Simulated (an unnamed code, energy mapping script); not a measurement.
## SrCoO2 in a distorted infinite layer structure: J from the energies of magnetic orders (plane buckled by 10°)

Aim: the exchange couplings of SrCoO2 in a distorted infinite layer structure from the energies of a few collinear orders, and the ordering temperature that they give.

Method: PBEsol with U = 3.32 eV on Co d, ortho-atomic projectors; plane waves, U on orthogonalised atomic orbitals unless named otherwise, collinear spin, no spin–orbit coupling, in the unnamed code.

### Step 1. The starting structure

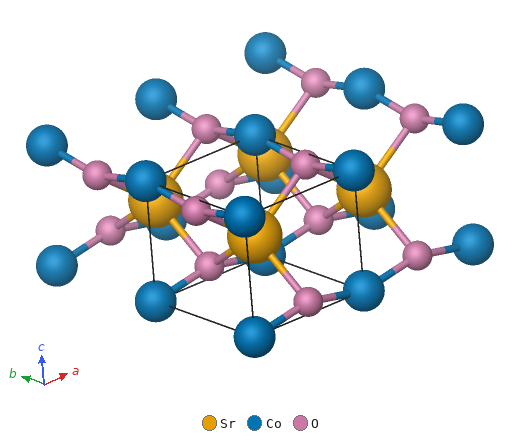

Start, viewed from a free direction; strontium orange, cobalt blue, oxygen pink. 2×2×1 cells are drawn. Some periodic images of atoms are drawn too.

Coordinates:

```cif
data_structure
_symmetry_space_group_name_H-M 'P-4m2'
_symmetry_Int_Tables_number 115
_cell_length_a 3.8647
_cell_length_b 3.8647
_cell_length_c 3.4224
_cell_angle_alpha 90.000
_cell_angle_beta 90.000
_cell_angle_gamma 90.000
_cell_volume 51.12
loop_
_atom_site_label
_atom_site_type_symbol
_atom_site_symmetry_multiplicity
_atom_site_Wyckoff_symbol
_atom_site_fract_x
_atom_site_fract_y
_atom_site_fract_z
_atom_site_occupancy
Sr1 Sr 1 c 0.50000 0.50000 0.50000 1
Co1 Co 1 a 0.00000 0.00000 0.00000 1
O1 O 2 g 0.50000 0.00000 0.09956 1
```

This cell was built for the study (infinite layer prototype, lattice guessed from radii), not taken from an experiment; the compound need not form in this structure.

The parent cell was relaxed beforehand in the unnamed code under PBEsol with U = 3.15 eV on Co d, ortho-atomic projectors, from parallel moments.

This cell differs from the relaxed one by: plane buckled by 10°. The bonds from the magnetic cation to the anions keep their length, so the cell shrinks in the plane.

A Hubbard U penalises fractional filling of the shell. It raises the cost of virtual hops to the neighbours, so couplings that rest on such hops usually weaken.

### Step 2. One set of occupation matrices for all orders

A corrected shell can settle in several orbital fillings. One parallel run, with an occupation width a fifth wider than the orders use, therefore is to supply the occupation matrices. All orders start from them.

File input.yaml:

```yaml
crystal:
  lattice:
    - [3.8646752141, 0.0, 0.0]
    - [0.0, 3.8646752141, 0.0]
    - [0.0, 0.0, 3.422353492]
  atoms:
    - { symbol: Sr, position: [0.5, 0.5, 0.5] }
    - { symbol: Co, position: [0.0, 0.0, 0.0], spin: 3.0 }
    - { symbol: O, position: [0.5, 0.0, 0.099558172] }
    - { symbol: O, position: [0.0, 0.5, 0.900441828] }
magnetization:
  spin_polarized: true
kpoints:
  mp_grid: { grid: [9, 9, 11] }
hamiltonian:
  xc: pbesol
  hubbard:
    sites: [{ species: Co, l: d, u_eff: 3.32 }]
    projectors: ortho-atomic
scf:
  occupations: { method: fermi_dirac, width: 0.06 }
output:
  eigenvalues: true
```

Launch:

```bash
$ dft run input.yaml --threads 4 --pin off --max-ram 8192MiB --backend cpu --events-out ev --progress --plain --runs-dir out
```

Numbers of over 12 decimals in the logs are rounded to 6 here.

Log:

```text
Engine: dft, aarch64-unknown-linux-gnu
Pseudopotentials: kind: paw
Pseudopotential: Sr, paw, valence charge 10, recommended cutoff 420 eV (normal), Sr.paw
Pseudopotential: Co, paw, valence charge 17, recommended cutoff 420 eV (normal), Co.paw
Pseudopotential: O, paw, valence charge 6, recommended cutoff 420 eV (normal), O.paw
Functional definition: PBEsol
  exchange = pbesol_x
  correlation = pbesol_c
Crystal: 4 atoms, lattice volume = 51.115 Å³
Basis set: ecut = 420 eV, 1011 PW (Γ)
Bands: 26, of which v1, the nominal top of the filled ones, is band 20 counted from 1 (19 counted from 0)
Symmetry: 8 space group operations
Space group: P-4m2 (ITA 115), of the structure as read, at distance tolerance 3.7e-5 Å
Magnetic group: BNS 115.283 (UNI 943), of the structure as read, at distance tolerance 3.7e-5 Å
k-points: 90 of 891 (time reversal used)
Non-local potential: Sr, projectors of the file, l = 0: 3, l = 1: 2, l = 2: 2
Non-local potential: Co, projectors of the file, l = 0: 3, l = 1: 2, l = 2: 3, l = 3: 1
Non-local potential: O, projectors of the file, l = 0: 2, l = 1: 2, l = 2: 1
PAW form: soft (Blöchl's): semilocal exchange-correlation on the pseudo side does not see the compensation charge
PAW frozen core: Sr, regenerated for the run's functional, and the local potential with it (the file was generated under x = pbe(κ = 0.804, μ = 0.219515), c = pbe(β = 0.066725))
PAW frozen core: Co, regenerated for the run's functional, and the local potential with it (the file was generated under x = pbe(κ = 0.804, μ = 0.219515), c = pbe(β = 0.066725))
PAW frozen core: O, regenerated for the run's functional, and the local potential with it (the file was generated under x = pbe(κ = 0.804, μ = 0.219515), c = pbe(β = 0.066725))
PAW one-centre angular grid: Sr, 110 points (default); XC on 64 Gauss nodes
PAW one-centre angular grid: Co, 590 points (default); XC on 64 Gauss nodes
PAW one-centre angular grid: O, 110 points (default); XC on 64 Gauss nodes
Initial density: superposition of atomic densities (chi_scale 0.1, normalization cell, long waves kept (reshape's long-wave potential 0.00 eV rms))
Starting moments: Σ|m| = 3 μB on 1 of 4 sites
Initial wavefunctions: pseudopotential atomic-orbital guess
Functional: x = pbesol(κ = 0.804, μ = 0.123457), c = pbesol(β = 0.046)
SCF iter   1: F=—  HF=-9707.572420 eV  |F-HF|=—  |Δ(HF+E_count)|=         —  Δρ=1.34e-1 (↑4.71e-2 ↓1.34e-1)  dr2=1.08e1  dr2_m=1.56e0  M=2.198 μB ∫|m|=2.259 μB  β_m=0.30  ethr=3.10e-3  ⟨swp⟩=7.1  Hψ=24906  notcnv=0
preconditioner: auto → Kerker (q_TF=auto, 2.608 Å⁻¹)  [metal: Δε(μ)=0.014 eV  Ē_g=12.972 eV  σ=0.060 eV  W_gap=0.06  n_scr=18 (ndim 8)  ℏωp=28.0 eV  f_vac=0.000  D(μ)=3.28/eV (n_scr^D=30)]
[...]
SCF 4 converged in 6 iterations: F = -9707.114250 eV  dr2 = 1.06e-8
[...]
eigensolver tolerance schedule: the retry pair's looser diagonalisation over-reported the residual by 155987.89 of it (diagonalisation noise at an unbounded share of the residual, at the tolerance the schedule requests for it); recorded, not acted on — ethr = c·dr2/N_el stays at c = 1.0e-1
[...]
spin=Collinear: Kerker preconditioning applied to the charge; magnetization (m = ρ↑ − ρ↓) channel mixes plain (no charge-response kernel on spin).
[...]
SCF 5 converged in 3 iterations: F = -9707.278287 eV  dr2 = 1.61e-9
Symmetry: 2 space group operations
k-points: 250 of 891 (time reversal used)
[...]
spin=Collinear: Kerker preconditioning applied to the charge; magnetization (m = ρ↑ − ρ↓) channel mixes plain (no charge-response kernel on spin).
[...]
an SCF along what the orbitals of the run's state read of its open shells (or to have them read: on a GPU, or by another smearing), with 6 of the crystal's symmetry operations given up (250 k-points in place of 90), reached no lower state that the run goes on to. This is no proof of a minimum
SCF converged after 3 iterations
Magnetization: 2.9677 μB (20.9838 up, 18.0162 down)
Absolute magnetization: 2.9884 μB (∫|ρ↑−ρ↓|, with the PAW one-centre terms)
Spin contamination: 0.0164 ħ² per cell (⟨S²⟩ above its minimum at these occupations)
Per-site moments (μB) at R_I (Å): [(0.00262809, 0.977205), (2.401074, 0.809386), (0.150714, 0.809386), (0.150714, 0.809386)]
Free energy (F): -9707.278287 eV
Harris-Foulkes:  -9707.278287 eV  (|F-HF|=1.07e-9)
Internal energy: -9707.275592 eV  (E = F + TS)
E sigma→0 (E₀):  -9707.276940 eV
Entropy (-TS):   -0.002696 eV (-0.674 meV/atom)
Fermi energy:    11.589058 eV
--- Per-component energies (eV) ---
  E_band       = -402.471054
  E_kinetic    = 1045.999924
  E_local      = -4988.078516  (includes V_loc(G=0)·N_el)
  E_nonlocal   = 764.311685
  E_hartree    = 1969.584335
  E_xc         = -474.941262
  E_vxc        = -552.810357  (∫ρ·V_xc dr)
  E_hubbard    = 0.892796  (on-site DFT+U / exact-exchange correction)
  E_vhub       = -10.417453  (the Hubbard potential's part of the band-sum identity)
  E_paw        = -4433.286146  (= ΣΔE_a)
  E_vpaw       = -600.651762  (= ΣTr[D̂ρ^β])
  E_aug_tail   = 0.005066  (compensation charges beyond the density's cutoff)
  E_ewald      = -3592.156816
  E_core_change = 0.393342  (= ΣΔE_core)
  E_smearing   = -0.002696  (= −TS)
  E_closure    = 0.000000  (closes the sum)
  Σ components = -9707.278287   (vs F -9707.278287, Δ=0.00e0)
--- Band table (eV; the first three rows and the last of 300) ---
  k-point 0 ↑: bands = [... 16 lower, 7.6048, 9.0109, 9.1590, 9.3669, 9.5145, 12.4096, 15.9137, 16.4652, ... 2 higher]
  k-point 1 ↑: bands = [... 16 lower, 7.5605, 8.8179, 9.0887, 9.3457, 9.4976, 12.6176, 16.0986, 16.7345, ... 2 higher]
  k-point 2 ↑: bands = [... 16 lower, 7.4401, 8.4423, 8.8595, 9.3024, 9.4639, 13.1369, 16.7368, 17.3267, ... 2 higher]
  k-point 149 ↓: bands = [... 16 lower, 10.0423, 10.3062, 11.8855, 13.0945, 13.1944, 15.8209, 17.7372, 17.7687, ... 2 higher]
Occupation matrices written to <dir>
```

Elapsed: 2.3 min, on 4 threads of Arm Neoverse V2, shared host; peak memory 1.9 GiB.

Read from the output:

| Item | Value |
| --- | --- |
| final state | ferromagnetic |
| electrons in the corrected shells | 7.351 e |
| largest moment | 2.401 μB |

### Step 3. Run 1 (parallel; cell A, 8 atoms)

The parallel order is the zero of energy for this cell and mesh.

File input.yaml:

```yaml
crystal:
  lattice:
    - [-3.8646752141, 0.0, 0.0]
    - [0.0, -3.8646752141, -3.422353492]
    - [0.0, -3.8646752141, 3.422353492]
  atoms:
    - { symbol: Sr, position: [0.5, 0.0, 0.5] }
    - { symbol: Sr, position: [0.5, 0.5, 0.0] }
    - { symbol: Co, position: [0.0, 0.5, 0.5], spin: 3.0 }
    - { symbol: Co, position: [0.0, 0.0, 0.0], spin: 3.0 }
    - { symbol: O, position: [0.5, 0.450220914, 0.549779086] }
    - { symbol: O, position: [0.5, 0.950220914, 0.049779086] }
    - { symbol: O, position: [0.0, 0.799779086, 0.700220914] }
    - { symbol: O, position: [0.0, 0.299779086, 0.200220914] }
magnetization:
  spin_polarized: true
kpoints:
  mp_grid: { grid: [9, 7, 7] }
hamiltonian:
  xc: pbesol
  hubbard:
    sites:
      - { species: Co, l: d, u_eff: 3.32 }
      - { site: 2, l: d, u_eff: 3.32, starting_ns: [{ spin: up, occupation_matrix: co2_major }, { spin: down, occupation_matrix: co2_minor }] }
      - { site: 3, l: d, u_eff: 3.32, starting_ns: [{ spin: up, occupation_matrix: co2_major }, { spin: down, occupation_matrix: co2_minor }] }
    projectors: ortho-atomic
    occupation_matrices:
      co2_major:
        matrix:
          - [0.966, 0.0, 0.0, 0.0, 0.002]
          - [0.0, 0.996, 0.001, 0.0, 0.0]
          - [0.0, 0.001, 0.996, 0.0, 0.0]
          - [0.0, 0.0, 0.0, 0.981, 0.0]
          - [0.002, 0.0, 0.0, 0.0, 0.998]
      co2_minor:
        matrix:
          - [0.743, 0.0, 0.0, 0.0, -0.342]
          - [0.0, 0.531, -0.447, 0.0, 0.0]
          - [0.0, -0.447, 0.531, 0.0, 0.0]
          - [0.0, 0.0, 0.0, 0.279, 0.0]
          - [-0.342, 0.0, 0.0, 0.0, 0.329]
scf:
  occupations: { method: fermi_dirac, width: 0.05 }
output:
  eigenvalues: true
```

Log:

```text
Warning: crystal.symmetry: narrowed to the stabiliser of the occupation matrices — unitary ops 8 → 4; lowered by the specified shells (site 2, l: d), (site 3, l: d); largest admitted image defect 4.4e-16, smallest excluded 8.9e-1 — at a splitting's scale: the group the occupation matrices' own texture admits
[...]
Crystal: 8 atoms, lattice volume = 102.231 Å³
Basis set: ecut = 420 eV, 1999 PW (Γ)
Bands: 51, of which v1, the nominal top of the filled ones, is band 39 counted from 1 (38 counted from 0)
Symmetry: 4 space group operations
k-points: 128 of 441 (time reversal used)
[...]
Starting moments: Σ|m| = 6 μB on 2 of 8 sites
[...]
SCF iter   1: F=—  HF=-19416.156564 eV  |F-HF|=—  |Δ(HF+E_count)|=         —  Δρ=1.04e-1 (↑4.27e-2 ↓1.04e-1)  dr2=1.34e1  dr2_m=1.57e0  M=5.112 μB ∫|m|=5.124 μB  β_m=0.30  ethr=3.10e-3  ⟨swp⟩=8.1  Hψ=60781  notcnv=0  defer=31
[...]
SCF iter  10: F=—  HF=-19414.553101 eV  |F-HF|=—  |Δ(HF+E_count)|=   2.63e-3  Δρ=5.76e-4 (↑5.76e-4 ↓4.20e-4)  dr2=3.17e-4  dr2_m=6.60e-5  M=5.936 μB ∫|m|=5.979 μB  β_m=0.30  ethr=1.58e-6  ⟨swp⟩=2.3  Hψ=19191  notcnv=0  defer=908
[...]
spin-set hold released at iteration 10 (site moments contracting): the magnetisation degrees of freedom join the quasi-Newton model from the next iteration; the mixer history was flushed
SCF iter  11: F=—  HF=-19414.554489 eV  |F-HF|=—  |Δ(HF+E_count)|=   1.39e-3  Δρ=4.65e-4 (↑4.65e-4 ↓3.41e-4)  dr2=2.30e-4  dr2_m=4.87e-5  M=5.936 μB ∫|m|=5.980 μB  β_m=0.65  ethr=4.07e-7  ⟨swp⟩=1.5  Hψ=16286  notcnv=0  defer=908
[...]
SCF iter  17: F=-19414.555959 eV  HF=-19414.555959 eV  |F-HF|=2.86e-8  |Δ(HF+E_count)|=   6.54e-8  Δρ=3.43e-6 (↑2.88e-6 ↓3.43e-6)  dr2=4.79e-8  dr2_m=1.84e-9  M=5.938 μB ∫|m|=5.980 μB  ethr=1.28e-10  ⟨swp⟩=9.9  Hψ=47817  notcnv=0
SCF 1 converged in 17 iterations: F = -19414.555959 eV  dr2 = 4.79e-8
[...]
SCF converged after 17 iterations
Magnetization: 5.9378 μB (41.9689 up, 36.0311 down)
Absolute magnetization: 5.9785 μB (∫|ρ↑−ρ↓|, with the PAW one-centre terms)
[...]
Per-site moments (μB) at R_I (Å): [(0.00263022, 0.977205), (0.00263022, 0.977205), (2.401728, 0.809386), (2.401728, 0.809386), (0.150967, 0.809386), (0.150967, 0.809386), (0.150916, 0.809386), (0.150916, 0.809386)]
Free energy (F): -19414.555959 eV
[...]
Internal energy: -19414.552248 eV  (E = F + TS)
E sigma→0 (E₀):  -19414.554104 eV
Entropy (-TS):   -0.003711 eV (-0.464 meV/atom)
Fermi energy:    11.589556 eV
[...]
--- Specified on-site occupations, and those of the state reported ---
  electrons in the specified blocks: 14.7000 specified, 14.7019 found
  site 2 (l=d) ↓: largest change of an orbital's occupation 0.0006; electrons 2.4130 specified, 2.4133 found; spectral distance 0.0009
[...]
site 2 (l=d) ↑: largest change of an orbital's occupation 0.0004; electrons 4.9370 specified, 4.9377 found; spectral distance 0.0003
[...]
--- Band table (eV; the first three rows and the last of 256) ---
  k-point 0 ↑: bands = [... 35 lower, 8.9399, 8.9474, 9.0110, 9.1588, 9.3670, 9.5145, 10.0259, 12.4094, ... 8 higher]
  k-point 1 ↑: bands = [... 35 lower, 8.8730, 8.8776, 9.0024, 9.0675, 9.3841, 9.5293, 9.9826, 12.6606, ... 8 higher]
  k-point 2 ↑: bands = [... 35 lower, 8.6680, 8.7686, 8.8905, 9.1183, 9.3735, 9.5816, 9.8849, 13.2852, ... 8 higher]
  k-point 127 ↓: bands = [... 35 lower, 10.2825, 11.8019, 12.4576, 12.8496, 13.1423, 13.2963, 13.5868, 15.5465, ... 8 higher]
Occupation matrices written to <dir>
```

The job ended after 54 s (4 threads; peak memory 1.2 GiB).

Spin moment in the sphere by atom:

| atom | spin moment in the sphere (μB) |
| --- | --- |
| Sr1 | 0.00 |
| Sr2 | 0.00 |
| Co3 | 2.40 |
| Co4 | 2.40 |
| O5 | 0.15 |
| O6 | 0.15 |
| O7 | 0.15 |
| O8 | 0.15 |

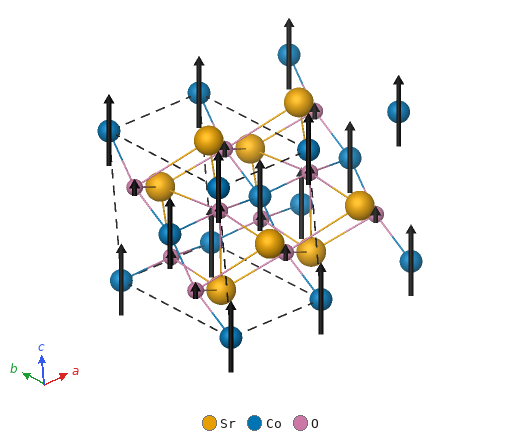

Spin moment in the sphere as arrows, the longest 2.40 μB. Up and down stand for the sign. Arrows give size and sign along the axis of quantisation, drawn up and down the page. Each arrow also spans its atom, so small moments look longer than they are. Bonds to atoms that aren't drawn are left out. 2×1×1 cells are drawn. Some periodic images of atoms are drawn too.

The run ends ferromagnetic.

### Step 4. Order 2: compensated +−, cell A of 8 atoms

This order reverses 2 of the 2 neighbours at 3.42 Å, 2 of the 4 neighbours at 3.87 Å and 4 of the 8 neighbours at 5.16 Å, counted for an average magnetic atom.

input.yaml, as its differences from that of step 3:

```diff
@@ -9,3 +9,3 @@
     - { symbol: Co, position: [0.0, 0.5, 0.5], spin: 3.0 }
-    - { symbol: Co, position: [0.0, 0.0, 0.0], spin: 3.0 }
+    - { symbol: Co, position: [0.0, 0.0, 0.0], spin: -3.0 }
     - { symbol: O, position: [0.5, 0.450220914, 0.549779086] }
@@ -24,3 +24,3 @@
       - { site: 2, l: d, u_eff: 3.32, starting_ns: [{ spin: up, occupation_matrix: co2_major }, { spin: down, occupation_matrix: co2_minor }] }
-      - { site: 3, l: d, u_eff: 3.32, starting_ns: [{ spin: up, occupation_matrix: co2_major }, { spin: down, occupation_matrix: co2_minor }] }
+      - { site: 3, l: d, u_eff: 3.32, starting_ns: [{ spin: up, occupation_matrix: co2_minor }, { spin: down, occupation_matrix: co2_major }] }
     projectors: ortho-atomic
```

Log:

```text
[...]
Crystal: 8 atoms, lattice volume = 102.231 Å³
Basis set: ecut = 420 eV, 1999 PW (Γ)
Bands: 51, of which v1, the nominal top of the filled ones, is band 39 counted from 1 (38 counted from 0)
Symmetry: 2 space group operations
k-points: 128 of 441 (time reversal used)
[...]
Starting moments: Σ|m| = 6 μB on 2 of 8 sites
[...]
SCF iter   1: F=—  HF=-19416.292304 eV  |F-HF|=—  |Δ(HF+E_count)|=         —  Δρ=7.82e-2 (↑7.82e-2 ↓7.82e-2)  dr2=1.30e1  dr2_m=1.47e0  M=0.000 μB ∫|m|=4.916 μB  β_m=0.30  ethr=3.10e-3  ⟨swp⟩=7.6  Hψ=30395  notcnv=0  defer=50
[...]
spin=Collinear: Resta preconditioning applied to the charge; magnetization (m = ρ↑ − ρ↓) channel mixes plain (no charge-response kernel on spin).
SCF iter   2: F=—  HF=-19414.749361 eV  |F-HF|=—  |Δ(HF+E_count)|=    1.54e0  Δρ=3.91e-2 (↑3.91e-2 ↓3.91e-2)  dr2=2.36e0  dr2_m=5.72e-1  M=0.000 μB ∫|m|=5.618 μB  β_m=1.00  ethr=3.10e-3  ⟨swp⟩=3.0  Hψ=14772  notcnv=0  defer=309
[...]
SCF iter  21: F=-19414.662435 eV  HF=-19414.662435 eV  |F-HF|=1.11e-8  |Δ(HF+E_count)|=   3.54e-9  Δρ=2.21e-6 (↑2.21e-6 ↓2.21e-6)  dr2=1.28e-8  dr2_m=7.44e-10  M=0.000 μB ∫|m|=5.596 μB  ethr=1.28e-10  ⟨swp⟩=10.7  Hψ=18988  notcnv=0
SCF 1 converged in 21 iterations: F = -19414.662435 eV  dr2 = 1.28e-8
[...]
SCF converged after 21 iterations
Magnetization: 0.0000 μB (39.0000 up, 39.0000 down)
Absolute magnetization: 5.5961 μB (∫|ρ↑−ρ↓|, with the PAW one-centre terms)
[...]
Per-site moments (μB) at R_I (Å): [(-3.459351378013527e-16, 0.977205), (2.900765971826022e-16, 0.977205), (2.354982, 0.809386), (-2.354982, 0.809386), (0.128977, 0.809386), (-0.128977, 0.809386), (-9.770546222402036e-17, 0.809386), (9.523339656745868e-17, 0.809386)]
Free energy (F): -19414.662435 eV
[...]
Internal energy: -19414.662430 eV  (E = F + TS)
E sigma→0 (E₀):  -19414.662432 eV
Entropy (-TS):   -0.000005 eV (-0.001 meV/atom)
Fermi energy:    11.576869 eV
[...]
--- Specified on-site occupations, and those of the state reported ---
  electrons in the specified blocks: 14.7000 specified, 14.7386 found
[...]
--- Band table (eV; the first three rows and the last of 256) ---
  k-point 0 ↑: bands = [... 35 lower, 9.3791, 9.5083, 9.7233, 9.9860, 11.9907, 12.8083, 12.9774, 13.2887, ... 8 higher]
  k-point 1 ↑: bands = [... 35 lower, 9.2718, 9.4384, 9.7189, 10.0208, 12.0906, 12.7966, 12.9789, 13.3941, ... 8 higher]
  k-point 2 ↑: bands = [... 35 lower, 9.0932, 9.3901, 9.6600, 10.0637, 12.2340, 12.7735, 12.9924, 13.7771, ... 8 higher]
  k-point 127 ↓: bands = [... 35 lower, 9.5653, 9.6625, 9.9491, 10.5979, 12.4157, 12.9083, 13.0578, 14.8705, ... 8 higher]
Occupation matrices written to <dir>
```

Elapsed: 33 s, on 4 threads; peak memory 1.1 GiB; 2.2 min of CPU time.

Spin moment in the sphere by atom:

| atom | spin moment in the sphere (μB) |
| --- | --- |
| Sr1 | 0.00 |
| Sr2 | 0.00 |
| Co3 | 2.35 |
| Co4 | -2.35 |
| O5 | 0.13 |
| O6 | -0.13 |
| O7 | 0.00 |
| O8 | 0.00 |

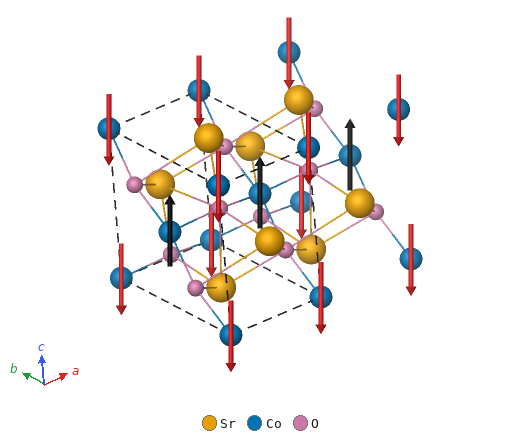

Spin moment in the sphere as arrows, the longest 2.35 μB. Up and down stand for the sign. Arrows give size and sign along the axis of quantisation, drawn up and down the page. The two directions have two colours. Bonds to atoms that aren't drawn are left out. 2×1×1 cells are drawn. Some periodic images of atoms are drawn too.

The run ends antiferromagnetic, 54.16 meV a magnetic atom below the parallel order of its cell.

(Part 1 of 3 ends here.)

[Logs and program files are shortened in this print: banners, set-up blocks, solver, clock and traceback lines can be left out without a mark of their own.]

[Logs are printed without paths, hosts, clocks, repeated set-up lines and the standing remarks that a program may print on its own settings, such as how far it seeks lower states.]

[Hosts, paths, dates, database ids (printed as entryN), source tags and the programs' standing remarks are cut or masked in the printed files.]

[Where a cell is said to come from a database of computed structures, the database is the Materials Project.]
